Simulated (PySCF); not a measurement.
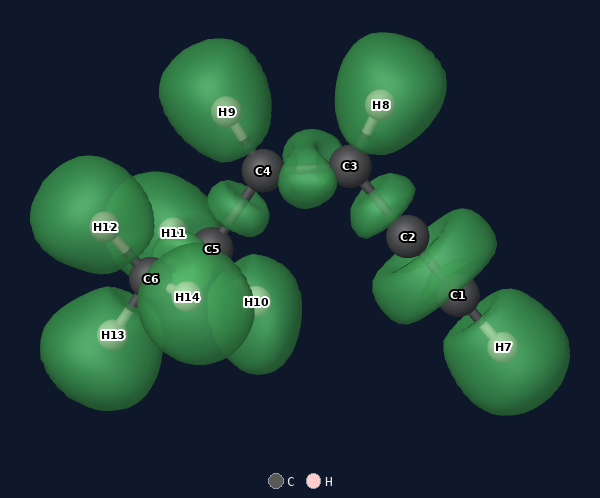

C$_{6}$H$_{8}$. Isosurface of the electron localisation function at 0.75 (green), seen at an oblique angle. Only the valence region is drawn (cores and ρ < 0.01 e/Å³ removed).

Geometry: PBE0-D3(BJ)/def2-SVP.

These are results of wB97X-D/def2-SVPD, SCF density, in a tetrahydrofuran solvent model (PySCF 2.14.0), not measurements.

```xyz
14

C     3.0156   -0.3264    0.2233
C     2.0842    0.4442    0.1022
C     1.0140    1.3734   -0.0329
C    -0.2654    1.0358   -0.2789
C    -0.7938   -0.3506   -0.4353
C    -1.8264   -0.7085    0.6314
H     3.8373   -1.0091    0.3307
H     1.2763    2.4318    0.0714
H    -0.9947    1.8510   -0.3539
H     0.0410   -1.0680   -0.4148
H    -1.2614   -0.4379   -1.4326
H    -2.6825   -0.0157    0.6126
H    -2.2168   -1.7255    0.4765
H    -1.3842   -0.6644    1.6382
```

> Describe the localisation domains.

The ELF exceeds this value in five regions between bonded C–C atoms (shared pairs) and eight regions around hydrogen nuclei. Profiles from the grid: C–C (1.21 Å): the ELF peaks at about 0.85 between the atoms; a short, multiple covalent bond. C–H (1.07 Å): the ELF climbs to about 1 towards the hydrogen, as it does in any bond to H (an ordinary covalent bond to hydrogen).

Timing: the TDDFT wB97X-D/def2-SVPD run behind this (14 atoms in its input) took 24 s (wall time) on one thread of Arm Neoverse V2, with a peak memory of 0.87 GiB. The host was shared with other jobs, which can slow a run.
